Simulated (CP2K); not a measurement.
# C2H4Cl2Si (SMILES [SiH3]/C(Cl)=C/Cl): PM6

Aim: the vertical electron affinity of C2H4Cl2Si at PM6, from 2 runs. 

The calculation is run with CP2K 2026.2.

3 further runs of the same task are left out: 1 that didn't finish, 2 set aside as unsound or not needed.

### Step 1. The molecule

The species is C2H4Cl2Si (9 atoms), meant as a singlet with charge 0. SMILES: `[SiH3]/C(Cl)=C/Cl`. The shape is that of a GFN2-xTB optimisation.

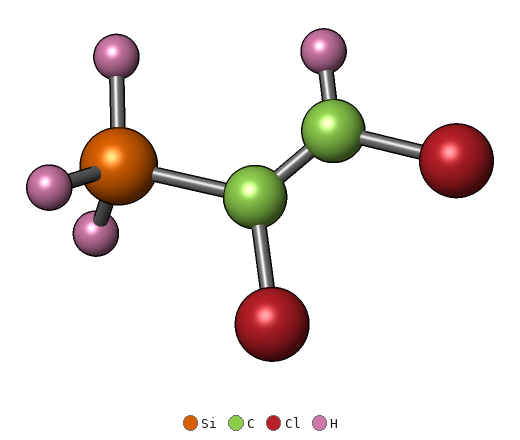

Viewed from a chosen angle; silicon orange, carbon green, chlorine red, hydrogen pink.

### Step 2. Energy and gradient at PM6

molecule.xyz

```xyz
9

Si    -0.755360    -0.938250    -0.743240
C      0.514920     0.029210     0.276470
Cl     1.936510    -0.875200     0.663950
C      0.386040     1.283550     0.683770
Cl     1.552940     2.141860     1.609560
H     -1.889990    -0.051310    -0.993210
H     -0.101590    -1.340340    -1.986830
H     -1.147650    -2.106690     0.041800
H     -0.495800     1.857170     0.447720
```

molecule.inp

```
&global
 project_name molecule
 run_type ENERGY_FORCE
 print_level MEDIUM
&end global

&force_eval
 method QUICKSTEP
 &dft
  &qs
   method PM6
   eps_default 1.0E-10
   &se
    &coulomb
     cutoff [angstrom] 50
     rc_range [angstrom] 0
    &end coulomb
    &exchange
     cutoff [angstrom] 50
     rc_range [angstrom] 0
    &end exchange
   &end se
  &end qs
  &poisson
   periodic NONE
   poisson_solver ANALYTIC
  &end poisson
  &scf
   scf_guess ATOMIC
   eps_scf 1.0E-06
   max_scf 50
   &ot
    minimizer DIIS
    preconditioner FULL_SINGLE_INVERSE
   &end ot
   &outer_scf
    eps_scf 1.0E-06
    max_scf 8
   &end outer_scf
  &end scf
  &print
   &moments
    periodic F
    reference COM
    max_moment 1
   &end moments
   &mo_cubes
    nlumo 5
    nhomo -1
    write_cube F
   &end mo_cubes
   &hirshfeld OFF
   &end hirshfeld
  &end print
 &end dft
 &subsys
  &cell
   abc 19.8 20.2 19.6
   periodic NONE
  &end cell
  &topology
   coord_file_name molecule.xyz
   coord_file_format XYZ
   &center_coordinates
   &end center_coordinates
  &end topology
 &end subsys
 &print
  &forces ON
  &end forces
 &end print
&end force_eval
```

Run with:

```console
$ OMP_NUM_THREADS=1 cp2k.psmp -i molecule.inp > molecule.out 2>&1
```

The program printed:

```text
CP2K| version string:                                       CP2K version 2026.2
[...]
 GLOBAL| Method name                                                        CP2K
[...]
 GLOBAL| Run type                                                   ENERGY_FORCE
[...]
                             - Atoms:                                          9
[...]
                             - Spherical basis functions:                     39
[...]
 Number of electrons:                                                         30
[...]
     1 OT DIIS     0.80E-01    0.0     0.20369757       -27.6586797659 -2.77E+01
[...]
    10 OT DIIS     0.80E-01    0.0     0.00000072       -32.3680815998 -1.26E-10
  *** SCF run converged in    10 steps ***
  Core-core repulsion energy [eV]:                           1870.61399258490042
  Core Hamiltonian energy [eV]:                             -1375.23873729670072
  Two-electron integral energy [eV]:                        -2752.31109679979909
  Electronic energy [eV]:                                   -2751.39428569660004
  Total energy [eV]:                                         -880.78029311169973
  Atomic reference energy [eV]:                               880.71090484367187
  Heat of formation [kcal/mol]:                                -1.60013160060856
[...]
 SE_DIPOLE| Moment [Debye]          2.12340455       0.11239484       1.13422043
 SE_DIPOLE| Derivative [a.u.]       0.00000000       0.00000000       0.00000000
 *** WARNING in qs_scf_post_se.F:140 :: Printing of MO cube files not ***
 *** implemented for Semi-Empirical method.                           ***
 ENERGY| Total FORCE_EVAL ( QS ) energy [hartree]            -32.368081599825253
 FORCES| Atomic forces [hartree/bohr]
 FORCES|   Atom     x               y               z               |f|
 FORCES|      1  1.10626427E-02  4.62205261E-03  7.42076001E-03   1.41001104E-02
 FORCES|      2  5.23795546E-04 -1.10936870E-02 -4.05638152E-03   1.18236409E-02
 FORCES|      3  1.16248249E-03 -1.75215260E-03 -2.09307744E-05   2.10281772E-03
 FORCES|      4 -2.46696020E-04  3.91765311E-03  1.51778318E-03   4.20862574E-03
 FORCES|      5  2.52745089E-04 -1.65907308E-03 -5.45972866E-04   1.76479176E-03
 FORCES|      6 -5.25517212E-03  2.61851566E-03 -1.71599158E-03   6.11703240E-03
 FORCES|      7  1.43587782E-03 -1.69040774E-03 -5.88875135E-03   6.29258420E-03
 FORCES|      8 -2.94453865E-03 -4.91092683E-03  2.63820912E-03   6.30457433E-03
 FORCES|      9 -5.99113683E-03  9.94802585E-03  6.51275779E-04   1.16310403E-02
 FORCES| Sum    -7.49400542E-16 -1.42247325E-16  5.20417043E-16
 FORCES| Total atomic force                                       9.23400981E-16
[...]
```

It took 1 s on 1 thread of Arm Neoverse N1, shared host; peak memory 0.14 GiB.

### Step 3. The doublet anion, same level

molecule.xyz is that of step 2.

job.inp

```
&GLOBAL
   PROJECT_NAME job
   RUN_TYPE ENERGY_FORCE
   PRINT_LEVEL MEDIUM
&END GLOBAL

&FORCE_EVAL
   METHOD QS
   &DFT
      CHARGE -1
      MULTIPLICITY 2
      UNRESTRICTED_KOHN_SHAM T
      &QS
         METHOD PM6
         EPS_DEFAULT 1.0E-10
         &SE
            &COULOMB
               CUTOFF [angstrom] 50
               RC_RANGE [angstrom] 0
            &END COULOMB
            &EXCHANGE
               CUTOFF [angstrom] 50
               RC_RANGE [angstrom] 0
            &END EXCHANGE
         &END SE
      &END QS
      &POISSON
         PERIODIC NONE
         POISSON_SOLVER ANALYTIC
      &END POISSON
      &SCF
         SCF_GUESS ATOMIC
         EPS_SCF 1.0E-06
         MAX_SCF 80
         ADDED_MOS 8
         &DIAGONALIZATION
            ALGORITHM STANDARD
         &END DIAGONALIZATION
         &MIXING
            METHOD DIRECT_P_MIXING
            ALPHA 0.4
         &END MIXING
      &END SCF
      &PRINT
         &MOMENTS
            PERIODIC F
            REFERENCE COM
            MAX_MOMENT 1
         &END MOMENTS
         &MO ON
            ENERGIES T
            OCCUPATION_NUMBERS T
            NDIGITS 6
            &EACH
               QS_SCF 0
            &END EACH
            ADD_LAST NUMERIC
         &END MO
         &HIRSHFELD OFF
         &END HIRSHFELD
      &END PRINT
   &END DFT
   &SUBSYS
      &CELL
         ABC [angstrom] 19.8 20.2 19.6
         PERIODIC NONE
      &END CELL
      &TOPOLOGY
         COORD_FILE_NAME molecule.xyz
         COORD_FILE_FORMAT XYZ
         &CENTER_COORDINATES
         &END CENTER_COORDINATES
      &END TOPOLOGY
   &END SUBSYS
   &PRINT
      &FORCES ON
      &END FORCES
   &END PRINT
&END FORCE_EVAL
```

Run with:

```console
$ OMP_NUM_THREADS=1 cp2k.psmp job.inp > job.out
```

The program printed:

```text
CP2K| version string:                                       CP2K version 2026.2
[...]
 GLOBAL| Method name                                                        CP2K
[...]
 GLOBAL| Run type                                                   ENERGY_FORCE
[...]
                             - Atoms:                                          9
[...]
                             - Spherical basis functions:                     39
[...]
 Number of electrons:                                                         16
[...]
     1 P_Mix/Diag. 0.40E+00    0.0     0.36798624       -26.4087259074 -2.64E+01
[...]
    31 DIIS/Diag.  0.43E-06    0.0     0.00000091       -32.3887381808  8.33E-12
  *** SCF run converged in    31 steps ***
  Core-core repulsion energy [eV]:                           1870.61399258490042
  Core Hamiltonian energy [eV]:                             -1402.70336216771580
  Two-electron integral energy [eV]:                        -2698.50603536826384
  Electronic energy [eV]:                                   -2751.95637985184794
  Total energy [eV]:                                         -881.34238726694741
  Atomic reference energy [eV]:                               880.71090484367187
  Heat of formation [kcal/mol]:                               -14.56233178071997
[...]
 SE_DIPOLE| Moment [Debye]         -3.91444237      -3.89020167      -3.48189152
 SE_DIPOLE| Derivative [a.u.]       0.00000000       0.00000000       0.00000000
 ENERGY| Total FORCE_EVAL ( QS ) energy [hartree]            -32.388738180796800
 FORCES| Atomic forces [hartree/bohr]
 FORCES|   Atom     x               y               z               |f|
 FORCES|      1  6.53520130E-04 -2.63595806E-03 -5.55841244E-04   2.77206114E-03
 FORCES|      2  1.62891693E-03  8.21006308E-03  3.74960127E-03   9.17158742E-03
 FORCES|      3  5.41425431E-03 -5.12450873E-03  8.71244319E-04   7.50558500E-03
 FORCES|      4 -1.16956253E-02 -1.48850046E-02 -1.15681890E-02   2.21849951E-02
 FORCES|      5  1.08027392E-02  8.52060253E-03  8.78840489E-03   1.63259273E-02
 FORCES|      6 -7.34880204E-03  7.42220982E-03 -9.86571097E-04   1.04913018E-02
 FORCES|      7  5.90596430E-03 -1.57504810E-03 -8.83385257E-03   1.07423527E-02
 FORCES|      8 -2.41163512E-03 -7.68070142E-03  7.14386947E-03   1.07630864E-02
 FORCES|      9 -2.94933242E-03  7.74834543E-03  1.39133399E-03   8.40661816E-03
 FORCES| Sum     1.88737914E-15  6.80011603E-16  6.31439345E-16
 FORCES| Total atomic force                                       2.10317176E-15
[...]
```

Run time: 0.52 s. Hardware: 1 thread of Arm Neoverse N1, shared host; peak memory 0.14 GiB.

### Step 4. Results

At PM6:

| quantity | value |
| --- | --- |
| singlet C2H4Cl2Si: total energy | -32.36808 Eh |
| singlet C2H4Cl2Si: dipole moment | 2.41 D |
| singlet C2H4Cl2Si: heat of formation at this unrelaxed shape | -1.6 kcal/mol |
| singlet C2H4Cl2Si: largest force on an atom | 0.725 eV/Å |
| doublet anion: total energy | -32.38874 Eh |
| doublet anion: HOMO energy (highest over α and β) | -0.93 eV |
| doublet anion: LUMO energy (lowest over α and β) | 4.36 eV |
| doublet anion: heat of formation at this unrelaxed shape | -14.6 kcal/mol |
| doublet anion: largest force on an atom | 1.141 eV/Å |
| vertical electron affinity (to the doublet anion) | 0.562 eV |

**Reading.** At fixed nuclei the extra electron is bound by 0.56 eV (13.0 kcal/mol). The largest force (singlet C2H4Cl2Si) is 0.73 eV/Å: the shape isn't a stationary point for this species at this level. A minimal valence basis can't be trusted even for the sign of an electron affinity.
